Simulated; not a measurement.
**H4SSi2: interaction energy of a dimer with the counterpoise correction**

The task is the interaction energy of a dimer with the counterpoise correction, for H4SSi2. SMILES: [SiH2]1[SiH2]S1.

All numbers are computed with the Python package of the program. Level of theory: PBE/def2-SVPD.

## Step 1: The system

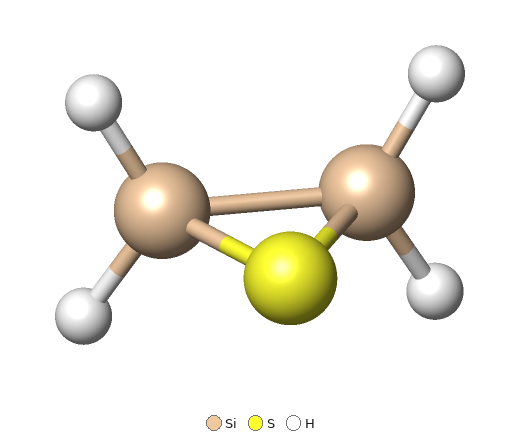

The starting structure, viewed from a chosen angle; silicon light orange, sulfur yellow, hydrogen white.

No structure file is read: the coordinates are typed or built in the script.

## Step 2: Script

Contents of dimer_h4ssi2.py:

```python
# -*- coding: utf-8 -*-
"""Binding of a H4SSi2 dimer at a trial geometry."""

import dft as az

BASIS_SET = "def2-SVPD"
FUNCTIONAL = "pbe"

FIRST = [
    ("Si", (-0.8773, -0.1618, -0.6504)),
    ("Si", (0.7797, 0.4797, 0.6464)),
    ("S", (0.4305, -1.5635, 0.0812)),
    ("H", (-2.1951, -0.3472, -0.0747)),
    ("H", (-0.796, -0.0367, -2.1592)),
    ("H", (0.5802, 0.6573, 2.1108)),
    ("H", (2.0783, 0.972, 0.0456)),
]
SECOND = [
    ("Si", (-2.1277, 3.3825, 1.5901)),
    ("Si", (-2.061, 2.0482, 3.3377)),
    ("S", (-3.867, 2.9329, 2.5815)),
    ("H", (-1.7955, 4.784, 1.7571)),
    ("H", (-2.1182, 2.836, 0.1759)),
    ("H", (-1.7483, 2.5782, 4.6931)),
    ("H", (-2.1018, 0.5462, 3.1587)),
]

def energy(atoms, ghosts=()):
    molecule = az.Crystal.molecule()
    for symbol, xyz in atoms:
        molecule = molecule.atom(symbol, xyz)
    calc = (
        molecule.calculation()
        .basis(gaussian=BASIS_SET)
        .functional(FUNCTIONAL)
    )
    deck = calc.input()
    if ghosts:
        deck = deck.set(az.key.basis.gaussian.ghost_atoms, [{"symbol": s, "position_ang": list(xyz)} for s, xyz in ghosts])
    return az.Session.from_dict(deck).plan().execute().report["free_energy_ev"]

# ghost atoms carry the functions of the partner
both = energy(FIRST + SECOND)
alone = energy(FIRST) + energy(SECOND)
ghosted = energy(FIRST, SECOND) + energy(SECOND, FIRST)
print(f"dimer {both:.6f} eV")
print(f"interaction, uncorrected   {96.485332 * (both - alone):8.3f} kJ/mol")
print(f"interaction, counterpoise  {96.485332 * (both - ghosted):8.3f} kJ/mol")
print(f"basis-set superposition    {96.485332 * (alone - ghosted):8.3f} kJ/mol")
```

## Step 3: Launch

The run is started by

```bash
$ python dimer_h4ssi2.py
```

What it wrote:

```text
dimer -53269.726251 eV
interaction, uncorrected     -4.126 kJ/mol
interaction, counterpoise     1.430 kJ/mol
basis-set superposition       5.555 kJ/mol
```

Run time: 42 s. Hardware: 1 thread of Arm Neoverse V1, shared host; peak memory 0.43 GiB.

## Step 4: What each run gave

From the records of these 5 runs:

| run | system | ghost atoms | energy (eV) | SCF cycles | CPU time (s) |
| --- | --- | --- | --- | --- | --- |
| 1 | H8S2Si4 | not set | -53269.7263 | 17 | 16 |
| 2 | H4SSi2 | not set | -26634.8418 | 15 | 2.6 |
| 3 | H4SSi2 | not set | -26634.8417 | 15 | 2.7 |
| 4 | H4SSi2 | a list of 7 | -26634.8704 | 17 | 10 |
| 5 | H4SSi2 | a list of 7 | -26634.8707 | 17 | 10 |

Totals carry meaning only in balanced differences at one level of theory.

## Step 5: Outcome

```
                        quantity          value
 interaction energy, uncorrected  -4.126 kJ/mol
interaction energy, counterpoise   1.430 kJ/mol
                   runs compared              5
```

What this shows: The counterpoise correction turns the binding into repulsion: what looked like attraction was the basis set's error. Uncorrected it is -4.126 kJ/mol, with the counterpoise correction 1.430 kJ/mol; the difference, 5.556 kJ/mol, is the superposition error. The sign changes with the correction, so this basis doesn't settle it. What to keep in mind:
- The dimer is a generated trial pose of unrelaxed monomers, not a minimum, so the figure is no binding energy, and the basis set is small.
- This level lacks the dispersion part of the attraction (electrostatics and induction are there), which can decide the sign where the interaction is weak.
